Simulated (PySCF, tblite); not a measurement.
# C7H14O3: Lewis adducts, part 3 of 4

tblite 0.8.0 and PySCF 2.14.0. Atoms count from 0. The steps go on from the part before.

## (12) Relaxing the molecule with GFN2-xTB

This step treats C8H17O3−, `CCCCO[C@@](C)([O-])[C@H](C)O`.

What the job is given:

```
{"job": {"kind": "relax", "xc": "GFN2-xTB", "basis": "xTB"}, "charge": -1, "multiplicity": 1}
C     -3.546000    -0.527000     0.023500
C     -2.344700     0.383500    -0.008300
C     -1.441300     0.158100    -1.210700
C     -0.227100     1.057500    -1.272000
O      0.630100     0.798300    -0.116200
C      1.491800    -0.193800    -0.226200
O      1.648300    -0.890100    -1.201200
C      2.336900    -0.369800     1.049700
C      3.115200     0.870800     1.402900
O      3.165400    -1.476300     0.884500
H     -3.287400    -1.590000     0.024200
H     -4.203200    -0.356400    -0.857400
H     -4.194500    -0.338200     0.935900
H     -2.636700     1.432000     0.054000
H     -1.741000     0.213700     0.923000
H     -1.157100    -0.888800    -1.271000
H     -2.037800     0.385600    -2.126000
H     -0.493300     2.095400    -1.176000
H      0.346900     0.885900    -2.166900
H      1.608000    -0.586700     1.864000
H      3.788600     1.160700     0.595800
H      2.426200     1.726300     1.596800
H      3.712900     0.699600     2.329100
H      3.000500    -1.833100    -0.018000
C      0.674300    -1.404600     0.197700
H      0.559700    -2.126100    -0.648800
H      1.161000    -1.933500     1.042400
H     -0.349100    -1.096200     0.511200
```

Output:

```text
step      E/eV     max force
  0   -1033.19183   19.080
  1   -1036.70824    6.107
  2   -1037.84603    3.167
  3   -1038.33976    2.061
  4   -1038.60832    1.505
  5   -1038.78727    1.580
  6   -1038.93313    0.782
  7   -1039.01021    0.837
  8   -1039.06887    0.601
  9   -1039.10550    0.623
 10   -1039.13492    0.452
 11   -1039.17030    0.625
 12   -1039.21196    0.772
 13   -1039.25766    0.650
 14   -1039.29992    0.521
 15   -1039.33026    0.518
 16   -1039.35379    0.463
 17   -1039.38253    0.533
 18   -1039.41084    0.424
 19   -1039.42914    0.285
 20   -1039.43997    0.234
 21   -1039.45052    0.315
 22   -1039.46273    0.355
 23   -1039.47442    0.275
 24   -1039.48341    0.219
 25   -1039.49090    0.230
 26   -1039.49986    0.355
 27   -1039.51122    0.352
 28   -1039.52251    0.233
 29   -1039.53138    0.205
 30   -1039.53879    0.179
 31   -1039.54523    0.214
 32   -1039.55025    0.173
 33   -1039.55384    0.108
 34   -1039.55664    0.134
 35   -1039.55938    0.194
 36   -1039.56255    0.165
 37   -1039.56602    0.151
 38   -1039.56914    0.143
 39   -1039.57231    0.131
 40   -1039.57586    0.165
 41   -1039.57957    0.167
 42   -1039.58302    0.135
 43   -1039.58606    0.129
 44   -1039.58892    0.127
 45   -1039.59145    0.144
 46   -1039.59367    0.141
 47   -1039.59554    0.111
 48   -1039.59754    0.106
 49   -1039.59924    0.084
 50   -1039.60108    0.098
 51   -1039.60269    0.090
 52   -1039.60428    0.088
 53   -1039.60590    0.105
 54   -1039.60752    0.087
 55   -1039.60905    0.072
 56   -1039.61059    0.092
 57   -1039.61230    0.098
 58   -1039.61413    0.092
 59   -1039.61566    0.112
 60   -1039.61689    0.137
 61   -1039.61846    0.085
 62   -1039.62084    0.081
 63   -1039.62238    0.070
 64   -1039.62451    0.074
 65   -1039.62634    0.076
 66   -1039.62873    0.093
 67   -1039.63170    0.102
 68   -1039.63505    0.114
 69   -1039.63793    0.091
 70   -1039.64040    0.099
 71   -1039.64265    0.091
 72   -1039.64327    0.172
 73   -1039.64611    0.104
 74   -1039.64749    0.072
 75   -1039.64947    0.077
 76   -1039.65062    0.095
 77   -1039.65216    0.098
 78   -1039.65388    0.091
 79   -1039.65572    0.102
 80   -1039.65788    0.106
 81   -1039.66033    0.111
 82   -1039.66237    0.091
 83   -1039.66354    0.137
 84   -1039.66541    0.090
 85   -1039.66691    0.083
 86   -1039.66956    0.079
 87   -1039.67100    0.098
 88   -1039.67348    0.111
 89   -1039.67526    0.072
 90   -1039.67650    0.078
 91   -1039.67726    0.061
 92   -1039.67804    0.073
 93   -1039.67926    0.094
 94   -1039.68011    0.077
 95   -1039.68086    0.073
 96   -1039.68141    0.060
 97   -1039.68198    0.070
 98   -1039.68256    0.049
 99   -1039.68298    0.062
100   -1039.68321    0.053
101   -1039.68350    0.031
102   -1039.68372    0.038
103   -1039.68398    0.043
104   -1039.68422    0.049
105   -1039.68445    0.047
106   -1039.68467    0.038
107   -1039.68492    0.031
108   -1039.68530    0.036
109   -1039.68564    0.059
110   -1039.68635    0.056
111   -1039.68695    0.053
112   -1039.68776    0.054
113   -1039.68810    0.044
114   -1039.68871    0.048
115   -1039.68996    0.104
116   -1039.69044    0.046
117   -1039.69096    0.047
118   -1039.69160    0.053
119   -1039.69209    0.046
120   -1039.69264    0.062
121   -1039.69292    0.035
122   -1039.69315    0.032
123   -1039.69336    0.029
124   -1039.69351    0.023
125   -1039.69359    0.024
126   -1039.69367    0.015
127   -1039.69373    0.013
128   -1039.69378    0.014
129   -1039.69382    0.015
130   -1039.69387    0.017
131   -1039.69391    0.013
132   -1039.69395    0.013
133   -1039.69401    0.014
134   -1039.69408    0.017
135   -1039.69419    0.018
136   -1039.69433    0.023
137   -1039.69450    0.030
138   -1039.69470    0.028
139   -1039.69492    0.027
140   -1039.69508    0.042
141   -1039.69520    0.028
142   -1039.69530    0.021
143   -1039.69541    0.016
144   -1039.69548    0.016
145   -1039.69561    0.017
146   -1039.69573    0.017
147   -1039.69584    0.022
148   -1039.69595    0.023
149   -1039.69606    0.020
150   -1039.69615    0.016
151   -1039.69622    0.014
152   -1039.69626    0.012
153   -1039.69629    0.011
154   -1039.69632    0.009
```

Hardware: 1 thread of Arm Neoverse V2, shared host.

The steps of the relaxation: (not every step is listed)

| step | energy from step 0 (eV) | largest force (eV/Å) |
| --- | --- | --- |
| 0 | 0.0000 | 19.0801 |
| 1 | -3.5164 | 6.1067 |
| 2 | -4.6542 | 3.1668 |
| 3 | -5.1479 | 2.0608 |
| 4 | -5.4165 | 1.5045 |
| 5 | -5.5954 | 1.5802 |
| 6 | -5.7413 | 0.7823 |
| 7 | -5.8184 | 0.8373 |
| 8 | -5.8770 | 0.6005 |
| 22 | -6.2709 | 0.3553 |
| 36 | -6.3707 | 0.1648 |
| 50 | -6.4092 | 0.0980 |
| 64 | -6.4327 | 0.0740 |
| 78 | -6.4621 | 0.0915 |
| 92 | -6.4862 | 0.0730 |
| 106 | -6.4928 | 0.0378 |
| 120 | -6.5008 | 0.0616 |
| 134 | -6.5023 | 0.0170 |
| 148 | -6.5041 | 0.0227 |
| 149 | -6.5042 | 0.0197 |
| 150 | -6.5043 | 0.0157 |
| 151 | -6.5044 | 0.0142 |
| 152 | -6.5044 | 0.0124 |
| 153 | -6.5045 | 0.0107 |
| 154 | -6.5045 | 0.0095 |

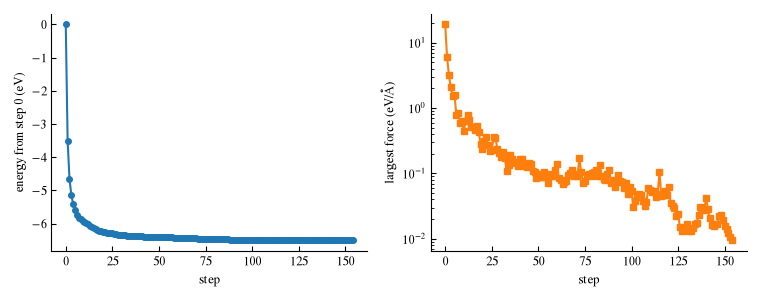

Energy and largest force along the relaxation.

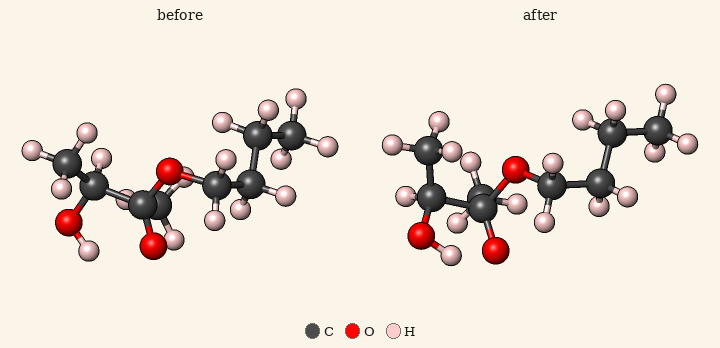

The geometry before (left) and after (right).

Distances of close pairs at the start and the end, largest changes first:

```
   bond  before (Å)  after (Å)  change (Å)
  O4–C5       1.319      1.517      +0.198
  C5–O6       1.208      1.299      +0.090
  C3–O4       1.462      1.388      -0.075
  C5–C7       1.540      1.607      +0.066
 O9–H23       0.984      1.031      +0.047
 C0–H12       1.135      1.090      -0.045
 C1–H14       1.123      1.091      -0.032
C24–H25       1.118      1.088      -0.030
```

The final coordinates are the input of the step that follows.

## (13) Infrared spectrum with GFN2-xTB

What the job is given:

```
{"job": {"kind": "ir", "xc": "GFN2-xTB", "basis": "xTB"}, "charge": -1, "multiplicity": 1}
C     -3.869575     0.055842    -0.438378
C     -2.469844     0.611440    -0.202953
C     -1.488037     0.197656    -1.293979
C     -0.058736     0.653559    -0.961172
O      0.396197     0.125559     0.238588
C      1.460479    -0.945983     0.097855
O      1.722759    -1.264529    -1.133357
C      2.792606    -0.362785     0.781587
C      2.599007     0.976998     1.485722
O      3.727995    -0.272238    -0.249301
H     -3.845748    -1.032032    -0.458075
H     -4.263310     0.404134    -1.392840
H     -4.552263     0.370735     0.350437
H     -2.513376     1.703378    -0.152296
H     -2.078383     0.250673     0.749432
H     -1.481283    -0.889720    -1.384927
H     -1.786498     0.622920    -2.257721
H     -0.031074     1.754926    -0.898959
H      0.618556     0.312456    -1.761279
H      3.144033    -1.102753     1.527250
H      2.310257     1.732338     0.760296
H      1.816549     0.890775     2.235346
H      3.531901     1.283530     1.962067
H      3.149624    -0.676460    -1.001414
C      0.895300    -2.084183     0.982787
H     -0.037472    -2.439466     0.549942
H      1.607812    -2.906010     1.012696
H      0.709220    -1.714080     1.988606
```

Output:

```text
mode    cm-1     km/mol
  1       6.1      0.27
  2      19.2      1.84
  3      38.5      2.30
  4      75.9      1.47
  5      88.1      0.07
  6     190.9      0.30
  7     198.6      0.10
  8     206.8      0.27
  9     227.9      0.97
 10     240.6      1.32
 11     275.3      2.23
 12     304.9      0.95
 13     348.0      3.21
 14     358.6     14.91
 15     430.1     49.07
 16     458.4     51.77
 17     473.2     59.85
 18     519.1     13.21
 19     555.2      3.32
 20     626.0     23.85
 21     684.1     94.48
 22     764.0     77.09
 23     783.3      5.00
 24     872.0      3.91
 25     885.8     64.89
 26     895.7     18.95
 27     939.2     17.55
 28     952.1     56.07
 29     972.8      0.91
 30     994.6     58.67
 31    1009.7     63.48
 32    1051.0    113.34
 33    1080.4    102.50
 34    1083.8     39.51
 35    1106.2     12.06
 36    1114.1     23.33
 37    1140.6     33.16
 38    1141.0     11.15
 39    1150.2     28.09
 40    1227.1      2.70
 41    1246.7     57.15
 42    1255.2     68.40
 43    1274.5    176.05
 44    1280.0    140.11
 45    1302.1      6.75
 46    1337.2     50.50
 47    1347.7     34.11
 48    1350.5      4.19
 49    1357.8     11.89
 50    1378.2      7.98
 51    1406.0      0.03
 52    1429.5     81.32
 53    1467.2    204.90
 54    1483.0      1.59
 55    1485.1      5.29
 56    1488.8      4.02
 57    1496.2      1.92
 58    1500.4      0.71
 59    1501.3      1.63
 60    1509.8      0.51
 61    1514.0      0.45
 62    2377.4    737.61
 63    2759.6    167.08
 64    2805.8    129.29
 65    2835.5     49.79
 66    2929.5     90.39
 67    2950.4     63.28
 68    2969.0    116.17
 69    2988.9     40.49
 70    2993.0      3.74
 71    3003.8     68.89
 72    3005.3     89.20
 73    3008.8    139.51
 74    3009.9     36.52
 75    3015.2     51.77
 76    3025.5     52.77
 77    3027.7     62.94
 78    3042.7     39.23
ZPE 625.937  H(298)-E 664.442  G(298)-E 521.636 kJ/mol  S 478.97 J/(mol K)
```

Which atoms move in the most intense modes:

```csv
cm⁻¹,km/mol,atoms
1274,176.1,"C5 19 %, H14 14 %"
1280,140.1,"C5 17 %, H14 14 %, H18 10 %"
1467,204.9,"H23 50 %, C5 18 %"
2377,737.6,H23 93 %
2760,167.1,H19 93 %
2806,129.3,H17 90 %
2969,116.2,H22 93 %
3009,139.5,"H26 51 %, H11 19 %"
```

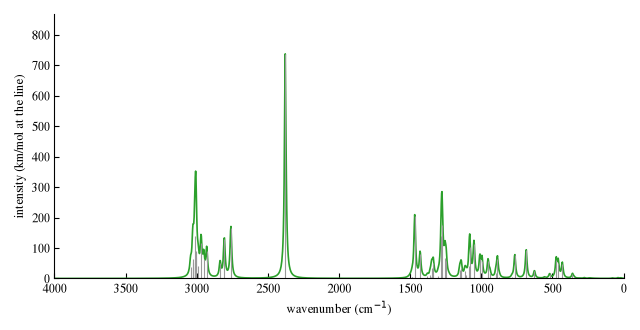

The infrared spectrum from these modes, unscaled. Lines are broadened to a width of 14 cm⁻¹ (Lorentzian).

## (14) Optimising the geometry at PBE0-D3(BJ)/ma-def2-SVP

This step treats C8H17O3−, `CCCCO[C@@](C)([O-])[C@H](C)O`.

The job, as its differences from that of step 13:

```diff
@@ -1,2 +1,2 @@
-{"job": {"kind": "ir", "xc": "GFN2-xTB", "basis": "xTB"}, "charge": -1, "multiplicity": 1}
+{"job": {"xc": "PBE0", "basis": "ma-def2-SVP", "d3": "d3bj", "grid": 1, "kind": "geom"}, "charge": -1, "multiplicity": 1}
 C     -3.869575     0.055842    -0.438378
```

Output:

```text
step   0  E = -539.81719772  max force = 0.017175
step   1  E = -539.82095439  max force = 0.004499
step   2  E = -539.82134371  max force = 0.003046
step   3  E = -539.82151786  max force = 0.001779
step   4  E = -539.82158909  max force = 0.000563
step   5  E = -539.82162438  max force = 0.000433
step   6  E = -539.82164015  max force = 0.000715
step   7  E = -539.82139315  max force = 0.002041
step   8  E = -539.82157656  max force = 0.001233
step   9  E = -539.82165243  max force = 0.000561
step  10  E = -539.82168716  max force = 0.000166
step  11  E = -539.82168903  max force = 0.000258
optimisation converged
```

Run time: 9.3 min. Hardware: 1 thread of Arm Neoverse V2, shared host; peak memory 1.6 GiB.

The steps of the relaxation: (the energy doesn't fall at every step)

| step | energy from step 0 (eV) | largest force component (eV/Å) |
| --- | --- | --- |
| 0 | 0.0000 | 0.8832 |
| 1 | -0.1022 | 0.2313 |
| 2 | -0.1128 | 0.1566 |
| 3 | -0.1176 | 0.0915 |
| 4 | -0.1195 | 0.0290 |
| 5 | -0.1205 | 0.0223 |
| 6 | -0.1209 | 0.0368 |
| 7 | -0.1142 | 0.1050 |
| 8 | -0.1192 | 0.0634 |
| 9 | -0.1212 | 0.0288 |
| 10 | -0.1222 | 0.0085 |
| 11 | -0.1222 | 0.0133 |

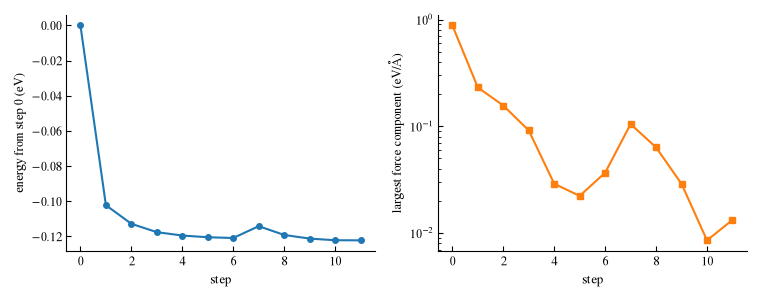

Energy and force, step by step.

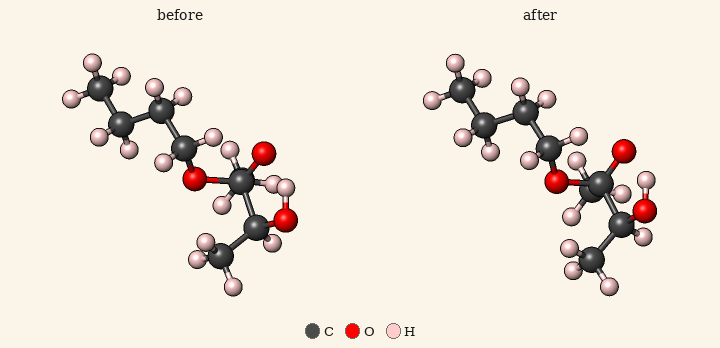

Before and after, at one scale.

Close pairs (by a distance rule), those that changed most:

```csv
bond,before (Å),after (Å),change (Å)
C5–C7,1.607,1.582,-0.025
O9–H23,1.031,1.008,-0.023
C24–H27,1.088,1.103,+0.016
C5–C24,1.549,1.533,-0.015
C8–H21,1.087,1.102,+0.015
C0–H10,1.088,1.103,+0.015
C0–H11,1.090,1.104,+0.014
C24–H26,1.088,1.102,+0.013
```

The final coordinates are the input of the step that follows.

| at the end point | value |
| --- | --- |
| point group (found at 0.08 Å tolerance) | C1 |
| rotational constants (GHz, main isotopes) | 2.044, 0.531, 0.529 |

## (15) Single point (C₈H₁₇O₃−): wB97X-D3(BJ)/ma-def2-SVP

Geometry: PBE0-D3(BJ)/ma-def2-SVP.

What the job is given:

```
{"job": {"kind": "sp", "xc": "wB97X", "basis": "ma-def2-SVP", "d3": "d3bj", "grid": 2}, "charge": -1, "multiplicity": 1}
C     -3.839675     0.131420    -0.499095
C     -2.428370     0.660751    -0.291535
C     -1.431789     0.181983    -1.336222
C     -0.001277     0.644381    -1.069491
O      0.457889     0.247544     0.177851
C      1.351355    -0.976672     0.204757
O      1.454054    -1.569039    -0.959209
C      2.783585    -0.465713     0.640168
C      2.816431     0.778880     1.502366
O      3.497462    -0.270208    -0.546416
H     -3.856943    -0.970778    -0.465323
H     -4.243910     0.431995    -1.481262
H     -4.537500     0.497467     0.272854
H     -2.443769     1.766889    -0.282567
H     -2.049881     0.358233     0.698899
H     -1.423429    -0.921497    -1.371350
H     -1.742677     0.530206    -2.341321
H      0.041600     1.753733    -1.117130
H      0.651744     0.235951    -1.860712
H      3.242018    -1.303499     1.217720
H      2.354441     1.618614     0.964032
H      2.255560     0.627385     2.438961
H      3.856852     1.043528     1.758126
H      2.907163    -0.821013    -1.149919
C      0.713250    -1.828576     1.308124
H     -0.290409    -2.136884     0.977709
H      1.320997    -2.732133     1.474272
H      0.618160    -1.276297     2.258491
```

Output:

```text
coarse grid: 22488 points
cycle   1  E = -540.2920519900  dE =  1.533e+00  |g| = 1.114e+00  |ddm| = 6.291e+00
cycle   2  E = -540.2595756765  dE =  3.248e-02  |g| = 1.271e+00  |ddm| = 5.870e+00
cycle   3  E = -540.5513920096  dE = -2.918e-01  |g| = 9.308e-02  |ddm| = 4.190e+00
cycle   4  E = -540.5526635393  dE = -1.272e-03  |g| = 6.207e-02  |ddm| = 2.707e-01
cycle   5  E = -540.5534033473  dE = -7.398e-04  |g| = 1.498e-02  |ddm| = 1.639e-01
cycle   6  E = -540.5534477932  dE = -4.445e-05  |g| = 3.662e-03  |ddm| = 4.257e-02
cycle   7  E = -540.5534514723  dE = -3.679e-06  |g| = 7.015e-04  |ddm| = 1.782e-02
final grid: 214616 points
cycle   8  E = -540.6483439450  dE = -5.141e-05  |g| = 8.400e-03  |ddm| = 9.865e-02
cycle   9  E = -540.6483427461  dE =  1.199e-06  |g| = 9.202e-03  |ddm| = 2.481e-02
cycle  10  E = -540.6483577062  dE = -1.496e-05  |g| = 3.835e-04  |ddm| = 1.205e-02
cycle  11  E = -540.6483577523  dE = -4.607e-08  |g| = 2.381e-04  |ddm| = 2.170e-03
cycle  12  E = -540.6483577672  dE = -1.496e-08  |g| = 5.708e-05  |ddm| = 7.703e-04
cycle  13  E = -540.6483577681  dE = -8.413e-10  |g| = 2.781e-05  |ddm| = 2.319e-04
converged SCF energy = -540.6483577681
```

It took 36 s on 1 thread of Arm Neoverse V2, shared host; peak memory 1.5 GiB.

## (16) Single point (C8H17O3−): wB97X-D3(BJ)/ma-def2-SVP in dichloromethane

Geometry: PBE0-D3(BJ)/ma-def2-SVP.

The job, as its differences from that of step 15:

```diff
@@ -1,2 +1,2 @@
-{"job": {"kind": "sp", "xc": "wB97X", "basis": "ma-def2-SVP", "d3": "d3bj", "grid": 2}, "charge": -1, "multiplicity": 1}
+{"job": {"kind": "sp", "xc": "wB97X", "basis": "ma-def2-SVP", "d3": "d3bj", "grid": 2, "solvent": "dichloromethane"}, "charge": -1, "multiplicity": 1}
 C     -3.839675     0.131420    -0.499095
```

Output:

```text
final grid: 214616 points
cycle   1  E = -540.7265295835  dE = -3.293e-03  |g| = 3.187e-02  |ddm| = 1.009e+00
cycle   2  E = -540.7268164173  dE = -2.868e-04  |g| = 2.545e-02  |ddm| = 2.359e-01
cycle   3  E = -540.7269485918  dE = -1.322e-04  |g| = 6.169e-03  |ddm| = 5.615e-02
cycle   4  E = -540.7269655325  dE = -1.694e-05  |g| = 3.233e-03  |ddm| = 4.250e-02
cycle   5  E = -540.7269687254  dE = -3.193e-06  |g| = 6.815e-04  |ddm| = 1.642e-02
cycle   6  E = -540.7269688629  dE = -1.375e-07  |g| = 2.936e-04  |ddm| = 3.872e-03
cycle   7  E = -540.7269688888  dE = -2.586e-08  |g| = 7.642e-05  |ddm| = 1.957e-03
cycle   8  E = -540.7269688921  dE = -3.282e-09  |g| = 2.105e-05  |ddm| = 1.097e-03
converged SCF energy = -540.7269688921
```

Wall time 35 s (1 thread of Arm Neoverse V2, shared host); peak memory 1.8 GiB.

[end of part 3 of 4]
